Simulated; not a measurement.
Run report: Ga₂AsN (charge +0.5), geometry relaxation (part 1 of 2)

System: Ga₂AsN (4 atoms in the cell, total charge +0.5).
Method: DFT, PBEsol, plane waves, PAW, no spin polarisation.

Some settings of this run were made unusual or wrong on purpose.

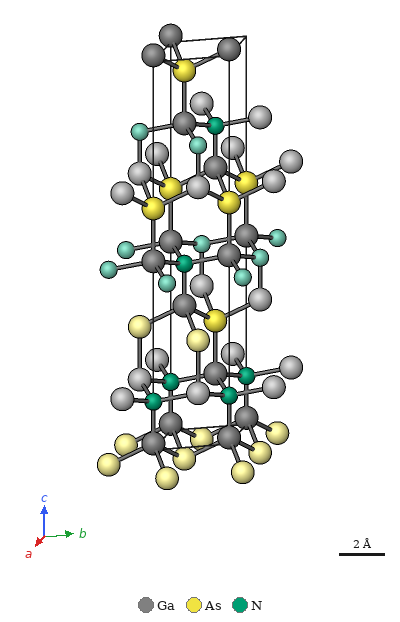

Figure 1. The structure as given in the input (ball-and-stick view of the cell 3 times as large as that of the calculation, set on its symmetry axes, seen slightly off an axis; neighbours outside the cell are drawn fainter).

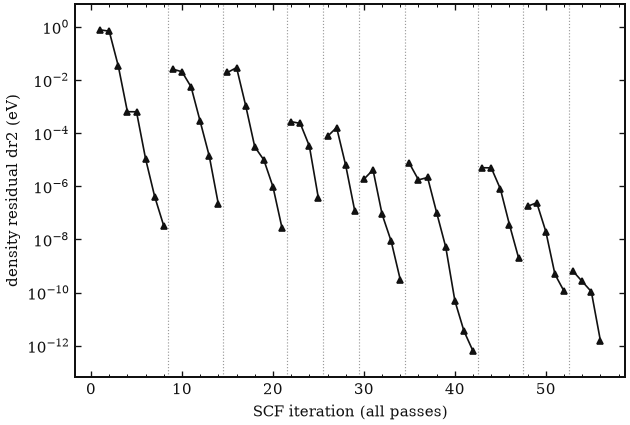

Figure 2. Convergence of the self-consistent field: density residual dr2 against the SCF iteration. The dotted lines part the SCF passes of the relaxation: geometry steps, rejected trials and re-solves on a re-selected basis. The 10 passes take 4 to 8 iterations each, 56 in all.

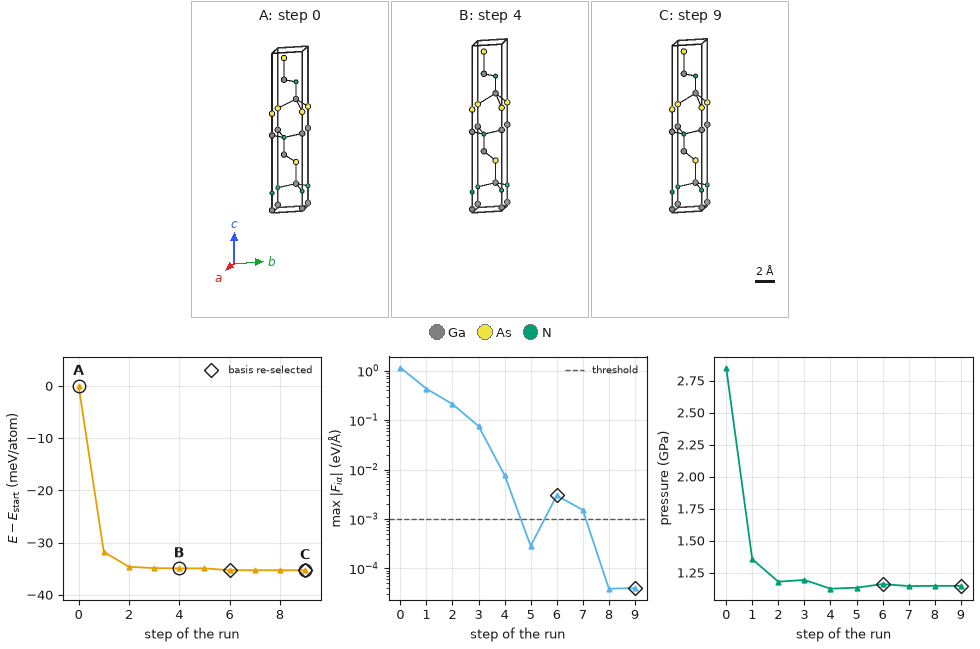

Figure 3. Frames of the relaxation (ball-and-stick view of the cell 3 times as large as that of the calculation, set on its symmetry axes, seen slightly off an axis) above the curves, on which the letters mark them (the first geometry is step 0 here and step 1 in the log).

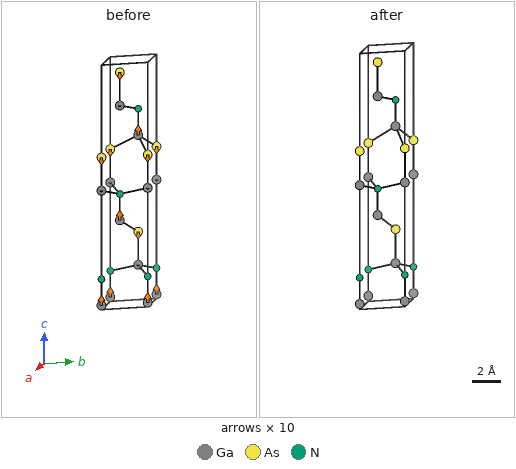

Figure 4. Before (left) and after (right) the relaxation, at one scale (ball-and-stick view of the cell 3 times as large as that of the calculation, set on its symmetry axes, seen slightly off an axis). The orange arrows give the displacements (without the part carried along by the change of the cell), magnified 10 times. Ga1 moves most relative to the cell: 0.082 Å. Largest moves by element: Ga 0.082 Å, As 0.060 Å, N 0.008 Å. The drawn cell changes at constant volume: a = b 3.548 → 3.469 Å (−2.2 %), c 17.949 → 18.782 Å (+4.6 %). Among the contacts that change: Ga2–As3 2.439 → 2.507 Å, Ga1–As3 2.326 → 2.385 Å, Ga2–N4 2.111 → 2.071 Å. Among the angles that change: Ga1–As3–Ga1 99.4° → 93.3°, As3–Ga1–As3 99.4° → 93.3°, Ga1–As3–Ga2 118.3° → 122.9°. The space group stays R3m (No. 160). After 7 geometry steps the energy has fallen by 35.3 meV per atom. Largest force component: 1.2 eV/Å at the start, under 0.0001 eV/Å at the end. Pressure: 2.85 GPa at the start and 1.15 GPa at the end. The basis was re-selected once at an unchanged geometry, which shifts the energy a little without any move. The energy change given includes the shifts at the re-selections in mid-walk, which come without any move. A last SCF at the same geometry on a re-selected plane-wave basis shifts the energy by next to nothing (0.0 meV per atom). (Atoms are counted from 1 in the order of the input.)

These pictures come from the run below.

Input
```yaml
crystal:
  lattice:
    - [1.774168965, 1.0243169296, 5.9831631073]
    - [-1.774168965, 1.0243169296, 5.9831631073]
    - [0.0, -2.0486338591, 5.9831631073]
  atoms:
    - { symbol: Ga, position: [-0.0169302777, -0.0169302777, -0.0169302777] }
    - { symbol: Ga, position: [0.5136911687, 0.5136911687, 0.5136911687] }
    - { symbol: As, position: [0.3778033366, 0.3778033366, 0.3778033366] }
    - { symbol: "N", position: [0.8754357725, 0.8754357725, 0.8754357725] }
basis:
  ecutwfc: 420
kpoints:
  mp_grid: { grid: [12, 12, 12] }
hamiltonian:
  xc: pbesol
scf:
  occupations: { method: fermi_dirac, width: 0.15 }
  max_iter: 75
output:
  forces: true
  eigenvalues: true
  stress: true
relax:
  adjacent_minimum: "off"
  f_tol: 0.001
  max_steps: 60
  cell: { stress_tol: 0.01, fix: [volume] }
total_charge: 0.5
```

Launch command:
```bash
dft run input.yaml --threads 2 --pin off --max-ram 7168MiB --backend cpu --events-out ev --progress --plain --runs-dir out
```

The program's output
```
The last accepted step is kept in [file] (removed where the run ends without a failure and the disk answers)
basis.fft_grid_basis auto: the FFT boxes are laid along the combinations [[1, 0, -1], [0, 1, -1], [0, 0, 1]] of the cell's own vectors, 3.548, 3.548 and 6.324 Å long. The dense box has 24×24×45 points. Along the cell's own vectors, as sized, it would have 45×45×45, 3.52 times as many. Of the 6 symmetry operations that the crystal satisfies within crystal.symmetry.tolerance (time reversal apart; of a slab, those that keep its plane) the dense box along the cell's own vectors carries 6, and the one as laid loses 4 of those. basis.fft_grid_basis: typed keeps the cell's own vectors: state it where this run's energies or levels are differenced outside the engine with another run's, or held beside a run that keeps those vectors.
band count auto-derived: 29 (N_el = 45.5; filled up to band 23; 28 by the electrons, moments and atoms)
Engine: dft, x86_64-unknown-linux-gnu
Pseudopotentials: kind: paw
Pseudopotential: Ga, paw, valence charge 13, recommended cutoff 420 eV (normal), Ga.paw
Pseudopotential: As, paw, valence charge 15, recommended cutoff 420 eV (normal), As.paw
Pseudopotential: N, paw, valence charge 5, recommended cutoff 420 eV (normal), N.paw
Functional definition: PBEsol
  exchange = pbesol_x
  correlation = pbesol_c
Crystal: 4 atoms, lattice volume = 65.240 Å³
Basis set: ecut = 420 eV, 1249 PW (Γ), FFT grids on a1−a3, a2−a3, a3, exchange–correlation on 48×48×90 points (8 copies of the dense FFT grid, shifted against one another)
Bands: 29, of which v1, the nominal top of the filled ones, is band 23 counted from 1 (22 counted from 0)
Symmetry: 6 space group operations
Space group: R3m (ITA 160), of the structure as read, at distance tolerance 4.0e-5 Å
k-points: 189 of 1728 (time reversal used)
Non-local potential: Ga, projectors of the file, l = 0: 2, l = 1: 2, l = 2: 3, l = 3: 1
Non-local potential: As, projectors of the file, l = 0: 2, l = 1: 2, l = 2: 3, l = 3: 1
Non-local potential: N, projectors of the file, l = 0: 2, l = 1: 2, l = 2: 1
PAW form: soft (Blöchl's): semilocal exchange-correlation on the pseudo side does not see the compensation charge
PAW frozen core: Ga, regenerated for the run's functional, and the local potential with it (the file was generated under x = pbe(κ = 0.804, μ = 0.2195149727645171), c = pbe(β = 0.06672455060314922))
PAW frozen core: As, regenerated for the run's functional, and the local potential with it (the file was generated under x = pbe(κ = 0.804, μ = 0.2195149727645171), c = pbe(β = 0.06672455060314922))
PAW frozen core: N, regenerated for the run's functional, and the local potential with it (the file was generated under x = pbe(κ = 0.804, μ = 0.2195149727645171), c = pbe(β = 0.06672455060314922))
PAW one-centre angular grid: Ga, 590 points (default); XC on 64 Gauss nodes
PAW one-centre angular grid: As, 590 points (default); XC on 64 Gauss nodes
PAW one-centre angular grid: N, 110 points (default); XC on 64 Gauss nodes
Initial density: superposition of atomic densities (neutral atoms scaled as one to the charged cell's electrons: chi_scale 0, normalization atom), corrected by the library's trained network
Initial wavefunctions: pseudopotential atomic-orbital guess
Functional: x = pbesol(κ = 0.804, μ = 0.12345679012345678), c = pbesol(β = 0.046)
SCF iter   1: F=—  HF=-12683.453607 eV  |F-HF|=—  |Δ(HF+E_count)|=         —  Δρ=4.29e-2  dr2=7.67e-1  ethr=1.77e-3  ⟨swp⟩=5.1  Hψ=24133  notcnv=0
preconditioner: auto → LDOS  [metal: Δε(μ)=0.017 eV  Ē_g=16.696 eV  σ=0.150 eV  W_gap=0.03  n_scr=22 (ndim 8)  ℏωp=27.4 eV  f_vac=0.024  D(μ)=0.63/eV (n_scr^D=2)  β→1.0]
SCF iter   2: F=—  HF=-12683.447021 eV  |F-HF|=—  |Δ(HF+E_count)|=   6.59e-3  Δρ=3.67e-2  dr2=6.84e-1  ethr=1.69e-3  ⟨swp⟩=3.0  Hψ=12500  notcnv=0  defer=63
SCF iter   3: F=—  HF=-12683.101279 eV  |F-HF|=—  |Δ(HF+E_count)|=   3.46e-1  Δρ=6.94e-3  dr2=3.31e-2  ethr=1.50e-3  ⟨swp⟩=2.1  Hψ=9905  notcnv=0  defer=63
SCF iter   4: F=—  HF=-12683.089163 eV  |F-HF|=—  |Δ(HF+E_count)|=   1.21e-2  Δρ=9.34e-4  dr2=6.37e-4  ethr=7.27e-5  ⟨swp⟩=2.0  Hψ=9856  notcnv=0  defer=63
SCF iter   5: F=—  HF=-12683.089478 eV  |F-HF|=—  |Δ(HF+E_count)|=   3.15e-4  Δρ=1.05e-3  dr2=6.33e-4  ethr=1.40e-6  ⟨swp⟩=2.0  Hψ=9783  notcnv=0  defer=63
SCF iter   6: F=—  HF=-12683.089454 eV  |F-HF|=—  |Δ(HF+E_count)|=   2.40e-5  Δρ=1.09e-4  dr2=1.07e-5  ethr=1.39e-6  ⟨swp⟩=2.0  Hψ=8699  notcnv=0  defer=63
SCF iter   7: F=—  HF=-12683.089443 eV  |F-HF|=—  |Δ(HF+E_count)|=   1.14e-5  Δρ=2.58e-5  dr2=4.07e-7  ethr=2.35e-8  ⟨swp⟩=2.0  Hψ=9733  notcnv=0  defer=63
SCF iter   8: F=-12683.089443 eV  HF=-12683.089443 eV  |F-HF|=2.70e-8  |Δ(HF+E_count)|=   1.37e-7  Δρ=9.10e-6  dr2=3.19e-8  ethr=2.20e-10  ⟨swp⟩=6.8  Hψ=25252  notcnv=0
SCF 1 converged in 8 iterations: F = -12683.089443 eV  dr2 = 3.19e-8
  greatest PAW one-centre occupation: 0.999 electrons in one spin orbital (limit 2), on the As atom at site 2 (counted from 0), in its partial waves of l = 2
relax step   1: F+E_penalty+E_count = -12683.08944295 eV  Δ(F+E_penalty+E_count) = +0.000e0 eV  max|allowed force component| = 1.159e0 eV/Å  Δτ_max = 0.0000 Å  P = +2.852 GPa  Ω = 65.240 Å³  fix = [volume]  reactions: volume +2.852 GPa  (8 SCF iters, dr2 threshold 1.00e-7 eV, accepted)
Basis set: ecut = 420 eV, 1257 PW (Γ), FFT grids on a1−a3, a2−a3, a3, exchange–correlation on 48×48×90 points (8 copies of the dense FFT grid, shifted against one another)
Initial density: handed on by an earlier stage of this run
Initial wavefunctions: those handed on with the density
iter 1 solved again at ethr=5.48e-5 eV; its pass at ethr=3.10e-3 eV (dr2=2.49e-2 eV) is discarded
SCF iter   1: F=—  HF=-12683.224021 eV  |F-HF|=—  |Δ(HF+E_count)|=         —  Δρ=1.04e-2  dr2=2.55e-2  ethr=5.48e-5  ⟨swp⟩=2.0  Hψ=30244  notcnv=0
preconditioner: auto → LDOS  [metal: Δε(μ)=0.014 eV  Ē_g=15.669 eV  σ=0.150 eV  W_gap=0.02  n_scr=22 (ndim 8)  ℏωp=27.4 eV  f_vac=0.023  D(μ)=0.59/eV (n_scr^D=2)  β→1.0]
SCF iter   2: F=—  HF=-12683.221400 eV  |F-HF|=—  |Δ(HF+E_count)|=   2.62e-3  Δρ=5.27e-3  dr2=2.03e-2  ethr=5.48e-5  ⟨swp⟩=2.0  Hψ=9999  notcnv=0
SCF iter   3: F=—  HF=-12683.217732 eV  |F-HF|=—  |Δ(HF+E_count)|=   3.67e-3  Δρ=2.61e-3  dr2=5.48e-3  ethr=4.46e-5  ⟨swp⟩=2.0  Hψ=8791  notcnv=0
SCF iter   4: F=—  HF=-12683.216555 eV  |F-HF|=—  |Δ(HF+E_count)|=   1.18e-3  Δρ=6.06e-4  dr2=2.75e-4  ethr=1.20e-5  ⟨swp⟩=2.0  Hψ=6760  notcnv=0
SCF iter   5: F=—  HF=-12683.216500 eV  |F-HF|=—  |Δ(HF+E_count)|=   5.50e-5  Δρ=1.38e-4  dr2=1.36e-5  ethr=6.03e-7  ⟨swp⟩=2.0  Hψ=8746  notcnv=0
SCF iter   6: F=-12683.216494 eV  HF=-12683.216494 eV  |F-HF|=1.27e-7  |Δ(HF+E_count)|=   6.07e-6  Δρ=2.47e-5  dr2=2.09e-7  ethr=8.79e-10  ⟨swp⟩=6.0  Hψ=33503  notcnv=0
SCF 2 converged in 6 iterations: F = -12683.216494 eV  dr2 = 2.09e-7
relax step   2: F+E_penalty+E_count = -12683.21649437 eV  Δ(F+E_penalty+E_count) = -1.271e-1 eV  max|allowed force component| = 4.320e-1 eV/Å  Δτ_max = 0.0574 Å  P = +1.356 GPa  Ω = 65.240 Å³  energy of the carried Pulay correction = +6.971e-16 eV  fix = [volume]  reactions: volume +1.356 GPa  (6 SCF iters, dr2 threshold 4.00e-7 eV, accepted)
iter 1 solved again at ethr=4.12e-5 eV; its pass at ethr=3.10e-3 eV (dr2=1.87e-2 eV) is discarded
SCF iter   1: F=—  HF=-12683.233457 eV  |F-HF|=—  |Δ(HF+E_count)|=         —  Δρ=7.39e-3  dr2=1.91e-2  ethr=4.12e-5  ⟨swp⟩=2.1  Hψ=24668  notcnv=0
preconditioner: auto → LDOS  [metal: Δε(μ)=0.016 eV  Ē_g=15.664 eV  σ=0.150 eV  W_gap=0.03  n_scr=22 (ndim 8)  ℏωp=27.4 eV  f_vac=0.023  D(μ)=0.61/eV (n_scr^D=2)  β→1.0]
SCF iter   2: F=—  HF=-12683.235105 eV  |F-HF|=—  |Δ(HF+E_count)|=   1.65e-3  Δρ=3.96e-3  dr2=2.91e-2  ethr=4.12e-5  ⟨swp⟩=2.0  Hψ=10019  notcnv=0
SCF iter   3: F=—  HF=-12683.228162 eV  |F-HF|=—  |Δ(HF+E_count)|=   6.94e-3  Δρ=9.32e-4  dr2=1.09e-3  ethr=4.12e-5  ⟨swp⟩=2.0  Hψ=8889  notcnv=0
SCF iter   4: F=—  HF=-12683.227964 eV  |F-HF|=—  |Δ(HF+E_count)|=   1.98e-4  Δρ=1.99e-4  dr2=3.04e-5  ethr=2.40e-6  ⟨swp⟩=2.5  Hψ=8172  notcnv=0
SCF iter   5: F=—  HF=-12683.227961 eV  |F-HF|=—  |Δ(HF+E_count)|=   2.98e-6  Δρ=1.19e-4  dr2=9.75e-6  ethr=6.69e-8  ⟨swp⟩=2.0  Hψ=8870  notcnv=0
SCF iter   6: F=—  HF=-12683.227959 eV  |F-HF|=—  |Δ(HF+E_count)|=   2.28e-6  Δρ=3.89e-5  dr2=9.59e-7  ethr=2.14e-8  ⟨swp⟩=2.0  Hψ=8382  notcnv=0
SCF iter   7: F=-12683.227958 eV  HF=-12683.227958 eV  |F-HF|=3.03e-8  |Δ(HF+E_count)|=   1.27e-7  Δρ=7.03e-6  dr2=2.64e-8  ethr=8.79e-10  ⟨swp⟩=6.3  Hψ=27268  notcnv=0
SCF 3 converged in 7 iterations: F = -12683.227958 eV  dr2 = 2.64e-8
relax step   3: F+E_penalty+E_count = -12683.22795844 eV  Δ(F+E_penalty+E_count) = -1.146e-2 eV  max|allowed force component| = 2.113e-1 eV/Å  Δτ_max = 0.0318 Å  P = +1.180 GPa  Ω = 65.240 Å³  energy of the carried Pulay correction = +1.446e-15 eV  fix = [volume]  reactions: volume +1.180 GPa  (7 SCF iters, dr2 threshold 4.00e-7 eV, accepted)
iter 1 solved again at ethr=5.64e-7 eV; its pass at ethr=3.10e-3 eV (dr2=2.56e-4 eV) is discarded
SCF iter   1: F=—  HF=-12683.229018 eV  |F-HF|=—  |Δ(HF+E_count)|=         —  Δρ=1.01e-3  dr2=2.69e-4  ethr=5.64e-7  ⟨swp⟩=2.0  Hψ=25976  notcnv=0
preconditioner: auto → LDOS  [metal: Δε(μ)=0.017 eV  Ē_g=15.652 eV  σ=0.150 eV  W_gap=0.03  n_scr=22 (ndim 8)  ℏωp=27.4 eV  f_vac=0.023  D(μ)=0.61/eV (n_scr^D=2)  β→1.0]
SCF iter   2: F=—  HF=-12683.228991 eV  |F-HF|=—  |Δ(HF+E_count)|=   2.66e-5  Δρ=5.07e-4  dr2=2.31e-4  ethr=5.64e-7  ⟨swp⟩=2.0  Hψ=8861  notcnv=0
SCF iter   3: F=—  HF=-12683.228940 eV  |F-HF|=—  |Δ(HF+E_count)|=   5.07e-5  Δρ=1.90e-4  dr2=3.28e-5  ethr=5.07e-7  ⟨swp⟩=2.3  Hψ=8120  notcnv=0
SCF iter   4: F=-12683.228933 eV  HF=-12683.228933 eV  |F-HF|=1.64e-7  |Δ(HF+E_count)|=   7.05e-6  Δρ=2.29e-5  dr2=3.46e-7  ethr=8.79e-10  ⟨swp⟩=5.1  Hψ=31049  notcnv=0
SCF 4 converged in 4 iterations: F = -12683.228933 eV  dr2 = 3.46e-7
relax step   4: F+E_penalty+E_count = -12683.22893312 eV  Δ(F+E_penalty+E_count) = -9.747e-4 eV  max|allowed force component| = 7.588e-2 eV/Å  Δτ_max = 0.0050 Å  P = +1.193 GPa  Ω = 65.240 Å³  energy of the carried Pulay correction = +1.781e-15 eV  fix = [volume]  reactions: volume +1.193 GPa  (4 SCF iters, dr2 threshold 4.00e-7 eV, accepted)
iter 1 solved again at ethr=1.57e-7 eV; its pass at ethr=3.10e-3 eV (dr2=7.12e-5 eV) is discarded
SCF iter   1: F=—  HF=-12683.229149 eV  |F-HF|=—  |Δ(HF+E_count)|=         —  Δρ=3.53e-4  dr2=7.53e-5  ethr=1.57e-7  ⟨swp⟩=2.0  Hψ=25201  notcnv=0
preconditioner: auto → LDOS  [metal: Δε(μ)=0.017 eV  Ē_g=15.650 eV  σ=0.150 eV  W_gap=0.03  n_scr=22 (ndim 8)  ℏωp=27.4 eV  f_vac=0.022  D(μ)=0.61/eV (n_scr^D=2)  β→1.0]
SCF iter   2: F=—  HF=-12683.229171 eV  |F-HF|=—  |Δ(HF+E_count)|=   2.14e-5  Δρ=3.80e-4  dr2=1.62e-4  ethr=1.57e-7  ⟨swp⟩=2.0  Hψ=8928  notcnv=0
SCF iter   3: F=—  HF=-12683.229135 eV  |F-HF|=—  |Δ(HF+E_count)|=   3.56e-5  Δρ=8.08e-5  dr2=6.06e-6  ethr=1.57e-7  ⟨swp⟩=2.0  Hψ=8895  notcnv=0
SCF iter   4: F=-12683.229133 eV  HF=-12683.229133 eV  |F-HF|=1.61e-7  |Δ(HF+E_count)|=   1.55e-6  Δρ=1.15e-5  dr2=1.15e-7  ethr=7.91e-10  ⟨swp⟩=5.0  Hψ=29783  notcnv=0
SCF 5 converged in 4 iterations: F = -12683.229133 eV  dr2 = 1.15e-7
relax step   5: F+E_penalty+E_count = -12683.22913326 eV  Δ(F+E_penalty+E_count) = -2.001e-4 eV  max|allowed force component| = 7.686e-3 eV/Å  Δτ_max = 0.0036 Å  P = +1.125 GPa  Ω = 65.240 Å³  energy of the carried Pulay correction = +1.885e-15 eV  fix = [volume]  reactions: volume +1.125 GPa  (4 SCF iters, dr2 threshold 3.60e-7 eV, accepted)
iter 1 solved again at ethr=3.94e-9 eV; its pass at ethr=3.10e-3 eV (dr2=1.79e-6 eV) is discarded
SCF iter   1: F=—  HF=-12683.229138 eV  |F-HF|=—  |Δ(HF+E_count)|=         —  Δρ=4.70e-5  dr2=1.84e-6  ethr=3.94e-9  ⟨swp⟩=2.0  Hψ=25033  notcnv=0
SCF iter   2: F=—  HF=-12683.229137 eV  |F-HF|=—  |Δ(HF+E_count)|=   2.97e-7  Δρ=4.70e-5  dr2=4.14e-6  ethr=3.94e-9  ⟨swp⟩=2.0  Hψ=9528  notcnv=0
SCF iter   3: F=—  HF=-12683.229136 eV  |F-HF|=—  |Δ(HF+E_count)|=   1.08e-6  Δρ=9.34e-6  dr2=8.75e-8  ethr=3.94e-9  ⟨swp⟩=2.0  Hψ=8776  notcnv=0
SCF iter   4: F=—  HF=-12683.229136 eV  |F-HF|=—  |Δ(HF+E_count)|=   2.12e-8  Δρ=2.94e-6  dr2=8.43e-9  ethr=1.92e-10  ⟨swp⟩=2.0  Hψ=8740  notcnv=0
SCF iter   5: F=-12683.229136 eV  HF=-12683.229136 eV  |F-HF|=2.15e-10  |Δ(HF+E_count)|=   2.02e-9  Δρ=6.57e-7  dr2=3.00e-10  ethr=8.12e-12  ⟨swp⟩=5.0  Hψ=22171  notcnv=0
SCF 6 converged in 5 iterations: F = -12683.229136 eV  dr2 = 3.00e-10
```

The run behind this (4 atoms in its input) needed 79 s (wall time) on 2 threads of Intel Xeon 6975P-C (Granite Rapids), with a peak memory of 0.62 GiB. The host was shared, and the program was a development build.
